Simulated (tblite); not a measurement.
**Geometry relaxation of C$_{2}$H$_{6}$InS**

- system: C$_{2}$H$_{6}$InS, multiplicity 2
- method: GFN1-xTB, R-SCC (tblite 0.8.0)

The geometry comes from this level: PBE0-D4/def2-TZVP.

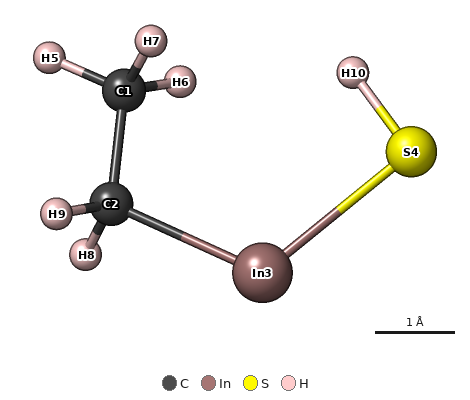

The input geometry (ball-and-stick view, seen at a tilt; atoms are numbered from 1 in the order of the input). Sticks mark near contacts. Bond lengths as drawn: C–C 1.51 Å, C–H 1.09 to 1.10 Å, C–In 2.23 Å, H–S 1.35 Å and In–S 2.45 Å.

### Input file (script.py)
```python
import json
import numpy as np
from ase.io import read
from tblite.ase import TBLite
from ase.units import Hartree
from ase.units import Debye
from ase.optimize import LBFGS

mol = read("input.xyz")
start = mol.get_positions()

mol.calc = TBLite(method="GFN1-xTB", charge=0, multiplicity=2, verbosity=0)
opt = LBFGS(mol, trajectory="opt.traj", logfile="-")
done = opt.run(fmax=0.2, steps=400)
print("converged:", done, "after", opt.nsteps, "steps")
print(f"Potential energy: {mol.get_potential_energy() / Hartree:.6f} Eh")
print(f"Dipole: {np.linalg.norm(mol.get_dipole_moment()) / Debye:.4f} D")
print("Charges:", np.round(mol.get_charges(), 4))
print("Final positions (angstrom):")
for a in mol:
    print(f"{a.symbol:<2} {a.x:12.6f} {a.y:12.6f} {a.z:12.6f}")
print(f"largest displacement {np.linalg.norm(mol.positions - start, axis=1).max():.4f} angstrom")
json.dump(dict(energy=mol.get_potential_energy(), forces=mol.get_forces().tolist(), dipole=mol.get_dipole_moment().tolist(), charges=mol.get_charges().tolist(),
               symbols=mol.get_chemical_symbols(), start=start.tolist(), final=mol.positions.tolist(), success=bool(done)), open("results.json", "w"))
```

### File input.xyz
```
10

C     -0.396100     0.807400     0.523900
C     -0.577600    -0.683300     0.719900
In     0.580000    -1.861500    -0.782100
S      1.851900    -0.504900    -2.371700
H     -0.969800     1.374800     1.266500
H     -0.736400     1.137300    -0.461100
H      0.648600     1.111700     0.628600
H     -1.615000    -1.003500     0.603000
H     -0.226300    -1.029400     1.694000
H      1.440600     0.651500    -1.821200
```

Command:
```bash
python script.py
```

### The program's output
```
Step     Time          Energy          fmax
LBFGS:    0 19:23:12     -344.299696        2.586502
LBFGS:    1 19:23:12     -344.454459        2.019934
LBFGS:    2 19:23:12     -344.684590        0.842974
LBFGS:    3 19:23:12     -344.730329        0.521269
LBFGS:    4 19:23:12     -344.750876        0.399536
LBFGS:    5 19:23:12     -344.763128        0.334064
LBFGS:    6 19:23:12     -344.773337        0.230932
LBFGS:    7 19:23:12     -344.777549        0.124246
converged: True after 7 steps
Potential energy: -12.670341 Eh
Dipole: 3.8587 D
Charges: [-0.0636 -0.161   0.3396 -0.3289  0.0278  0.0194  0.0194  0.0181  0.0181
  0.1113]
Final positions (angstrom):
C     -0.412656     0.826338     0.545533
C     -0.626991    -0.651389     0.783394
In     0.665365    -2.120503    -0.896759
S      1.916349    -0.418951    -2.451858
H     -0.975049     1.427349     1.274415
H     -0.747384     1.124736    -0.451289
H      0.641450     1.099150     0.641301
H     -1.663613    -0.958339     0.630127
H     -0.240129    -0.984794     1.748507
H      1.442558     0.656503    -1.823572
largest displacement 0.2958 angstrom
```

### Trajectory as extended XYZ (Å, eV, eV/Å), 8 frames, from step=0 to step=7
```
10
Properties=species:S:1:pos:R:3:forces:R:3 step=0 energy=-344.29970
C    -0.3961    0.8074    0.5239   -0.1133   0.4303   0.1590
C    -0.5776   -0.6833    0.7199   -0.8894   0.8606   1.1451
In    0.5800   -1.8615   -0.7821    0.4006  -2.4915  -0.5673
S     1.8519   -0.5049   -2.3717    0.6013   1.3364  -0.7357
H    -0.9698    1.3748    1.2665   -0.0002  -0.0185  -0.0007
H    -0.7364    1.1373   -0.4611   -0.0281  -0.0839  -0.0016
H     0.6486    1.1117    0.6286    0.0052  -0.0843   0.0246
H    -1.6150   -1.0035    0.6030   -0.1188   0.1701   0.0397
H    -0.2263   -1.0294    1.6940   -0.0051   0.1678   0.1316
H     1.4406    0.6515   -1.8212    0.1478  -0.2870  -0.1948
10
Properties=species:S:1:pos:R:3:forces:R:3 step=1 energy=-344.45446
C    -0.3977    0.8135    0.5262   -0.0528   0.2566   0.0733
C    -0.5903   -0.6710    0.7363   -0.5012   0.5656   0.6514
In    0.5857   -1.8971   -0.7902    0.3481  -1.9291  -0.4875
S     1.8605   -0.4858   -2.3822    0.5181   0.8153  -0.6415
H    -0.9698    1.3745    1.2665   -0.0683   0.1380   0.0899
H    -0.7368    1.1361   -0.4611   -0.0373  -0.0686   0.0009
H     0.6487    1.1105    0.6290    0.0076  -0.0688   0.0350
H    -1.6167   -1.0011    0.6036   -0.2717   0.1520   0.0506
H    -0.2264   -1.0270    1.6959    0.0184   0.1473   0.2782
H     1.4427    0.6474   -1.8240    0.0393  -0.0083  -0.0503
10
Properties=species:S:1:pos:R:3:forces:R:3 step=2 energy=-344.68459
C    -0.4008    0.8280    0.5304   -0.0464   0.0065   0.0599
C    -0.6187   -0.6395    0.7732    0.0102  -0.2088  -0.0172
In    0.6046   -2.0029   -0.8167    0.3065  -0.6723  -0.4058
S     1.8886   -0.4400   -2.4170    0.2551  -0.1423  -0.3284
H    -0.9732    1.3813    1.2710   -0.0794   0.3467   0.1090
H    -0.7388    1.1324   -0.4611   -0.0546  -0.0197  -0.0062
H     0.6491    1.1067    0.6308    0.0185  -0.0208   0.0510
H    -1.6307   -0.9928    0.6062   -0.2624   0.1835   0.0894
H    -0.2255   -1.0190    1.7103   -0.0209   0.1795   0.2788
H     1.4452    0.6459   -1.8273   -0.1267   0.3478   0.1694
10
Properties=species:S:1:pos:R:3:forces:R:3 step=3 energy=-344.73033
C    -0.4029    0.8335    0.5333   -0.0672  -0.1084   0.0822
C    -0.6292   -0.6321    0.7867    0.1294  -0.3026  -0.1706
In    0.6173   -2.0538   -0.8340    0.2857  -0.2319  -0.3692
S     1.9035   -0.4259   -2.4357    0.0618  -0.1823  -0.0829
H    -0.9758    1.3902    1.2744   -0.0282   0.3278   0.0437
H    -0.7405    1.1306   -0.4612   -0.0476  -0.0126   0.0283
H     0.6496    1.1050    0.6324   -0.0160  -0.0129   0.0527
H    -1.6403   -0.9863    0.6089   -0.1893   0.1767   0.1129
H    -0.2256   -1.0127    1.7203   -0.0613   0.1747   0.2132
H     1.4439    0.6515   -1.8254   -0.0673   0.1714   0.0897
10
Properties=species:S:1:pos:R:3:forces:R:3 step=4 energy=-344.75088
C    -0.4057    0.8349    0.5369   -0.0569  -0.1273   0.0690
C    -0.6340   -0.6322    0.7928    0.1549  -0.2619  -0.2030
In    0.6307   -2.0903   -0.8519    0.2465   0.0250  -0.3134
S     1.9135   -0.4186   -2.4482   -0.0682  -0.1144   0.0843
H    -0.9775    1.4013    1.2769    0.0255   0.2314  -0.0267
H    -0.7424    1.1293   -0.4606   -0.0330  -0.0237   0.0797
H     0.6494    1.1036    0.6344   -0.0701  -0.0228   0.0505
H    -1.6493   -0.9790    0.6128   -0.1013   0.1522   0.1308
H    -0.2271   -1.0054    1.7301   -0.0998   0.1522   0.1321
H     1.4424    0.6565   -1.8234    0.0024  -0.0108  -0.0032
10
Properties=species:S:1:pos:R:3:forces:R:3 step=5 energy=-344.76313
C    -0.4085    0.8335    0.5404   -0.0343  -0.1008   0.0409
C    -0.6341   -0.6372    0.7928    0.1225  -0.1555  -0.1594
In    0.6435   -2.1116   -0.8687    0.1889   0.1399  -0.2374
S     1.9180   -0.4160   -2.4539   -0.1094  -0.0472   0.1383
H    -0.9779    1.4121    1.2777    0.0584   0.1066  -0.0714
H    -0.7442    1.1280   -0.4585   -0.0238  -0.0352   0.1014
H     0.6478    1.1023    0.6365   -0.0938  -0.0339   0.0464
H    -1.6563   -0.9716    0.6177   -0.0243   0.1161   0.1352
H    -0.2301   -0.9981    1.7382   -0.1230   0.1179   0.0578
H     1.4418    0.6588   -1.8225    0.0387  -0.1080  -0.0518
10
Properties=species:S:1:pos:R:3:forces:R:3 step=6 energy=-344.77334
C    -0.4116    0.8296    0.5442    0.0004  -0.0468  -0.0016
C    -0.6307   -0.6459    0.7882    0.0413  -0.0090  -0.0529
In    0.6581   -2.1235   -0.8876    0.1002   0.1673  -0.1237
S     1.9187   -0.4166   -2.4548   -0.0783   0.0170   0.1001
H    -0.9768    1.4235    1.2766    0.0667  -0.0405  -0.0854
H    -0.7462    1.1261   -0.4545   -0.0208  -0.0420   0.0823
H     0.6443    1.1005    0.6394   -0.0762  -0.0410   0.0388
H    -1.6625   -0.9629    0.6249    0.0484   0.0647   0.1205
H    -0.2354   -0.9894    1.7461   -0.1270   0.0679  -0.0170
H     1.4419    0.6588   -1.8227    0.0454  -0.1377  -0.0610
10
Properties=species:S:1:pos:R:3:forces:R:3 step=7 energy=-344.77755
C    -0.4127    0.8263    0.5455    0.0191  -0.0143  -0.0245
C    -0.6270   -0.6514    0.7834   -0.0140   0.0640   0.0192
In    0.6654   -2.1205   -0.8968    0.0350   0.1116  -0.0419
S     1.9163   -0.4189   -2.4519   -0.0057   0.0369   0.0081
H    -0.9750    1.4273    1.2744    0.0429  -0.0982  -0.0566
H    -0.7474    1.1247   -0.4513   -0.0243  -0.0367   0.0326
H     0.6414    1.0992    0.6413   -0.0269  -0.0367   0.0305
H    -1.6636   -0.9583    0.6301    0.0535   0.0306   0.0924
H    -0.2401   -0.9848    1.7485   -0.1018   0.0334  -0.0292
H     1.4426    0.6565   -1.8236    0.0224  -0.0906  -0.0306
```

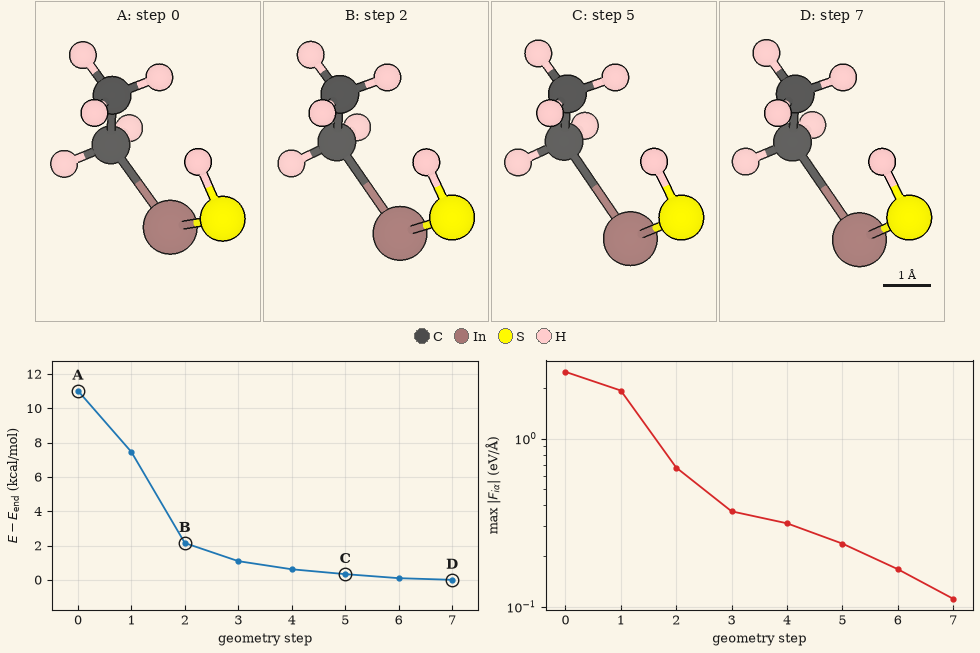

Frames of the relaxation (ball-and-stick view, seen at a tilt) above the curves, on which the letters mark them (steps are counted from 0).

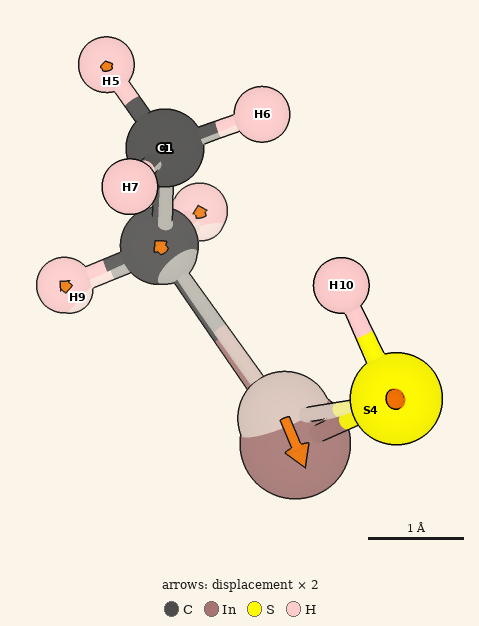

Start (faint) and end (solid) with the displacements as orange arrows, magnified 2 times (ball-and-stick view, seen at a tilt). The two geometries are laid on each other by the best rigid fit. After 7 geometry steps the energy has fallen by 11.0 kcal/mol. Largest force component: 2.5 eV/Å at the start, 0.11 eV/Å at the end. In3 moves most after the best rigid fit: 0.30 Å. Largest moves by element: In 0.30 Å, S 0.13 Å, C 0.09 Å, H 0.07 Å. Distances before and after: C2–In3 2.233 → 2.579 Å, In3–S4 2.446 → 2.623 Å, S4–H10 1.345 → 1.333 Å. Among the angles that change: C2–In3–S4 114.5° → 104.8°, H8–C2–H9 108.0° → 112.0°, In3–C2–H8 105.4° → 103.0°. (Atoms are counted from 1 in the order of the input.)

### Key numbers

| quantity | value |
| --- | --- |
| outcome | converged |
| total energy | −12.670341 hartree |
| largest force | 0.124 eV/Å |
| dipole moment | 3.86 D |
| hardware | 1 thread of Arm Neoverse V1, 24 GiB of memory available, shared host |
| wall time | 0.7 s |
| peak memory | 0.11 GiB |

### Notes

Settings chosen away from the usual ones: fmax. These settings are looser than, or depart from, a standard set-up, so the numbers are not reference values for this system. The record of the run, not the program, notes: no spin polarisation.
